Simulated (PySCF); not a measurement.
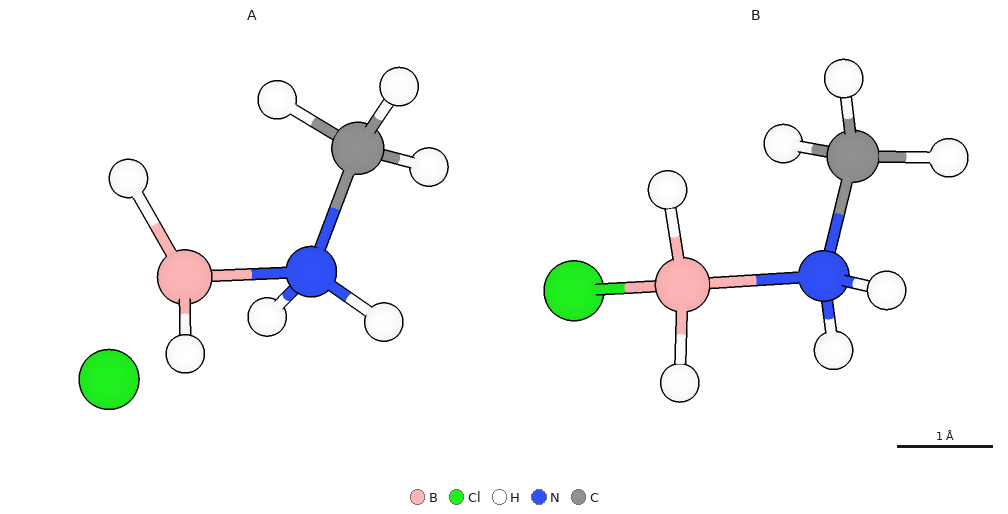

Two geometries of CH7BClN (started from a transition state, displaced along its imaginary mode), drawn at one scale. One is the start of a relaxation, the other its converged end. Style: ball-and-stick. Shown from a free direction.

These are results of PySCF 2.14.0, RKS PBE0-D4/def2-TZVP, density fitting, not measurements. 

Q: Which geometry has the lower energy?

A: Structure B is the relaxed one. The Cl atom moves most after the best rigid fit: 1.06 Å. Largest moves by element: Cl 1.06 Å, H 0.75 Å, C 0.19 Å, B 0.19 Å, N 0.11 Å. Among the contacts that change: Cl–H 1.841 → 2.810 Å, B–Cl 2.318 → 1.858 Å, Cl–N 2.632 → 2.764 Å, H–N 0.911 → 1.018 Å. New bonds form, among them: B–Cl (2.32 → 1.86 Å). Bond angles that change, for instance: B–N–H 85.0° → 107.1°, H–B–N 114.2° → 105.8°, H–B–H 123.5° → 115.1°. The energy falls by 152.9 kJ/mol in 31 geometry steps.

Cost: a run of the PBE0-D4/def2-TZVP calculation behind this (11 atoms in its input) took 5.6 min (wall time) on 4 threads of Arm Neoverse V2. The host was shared with other jobs.
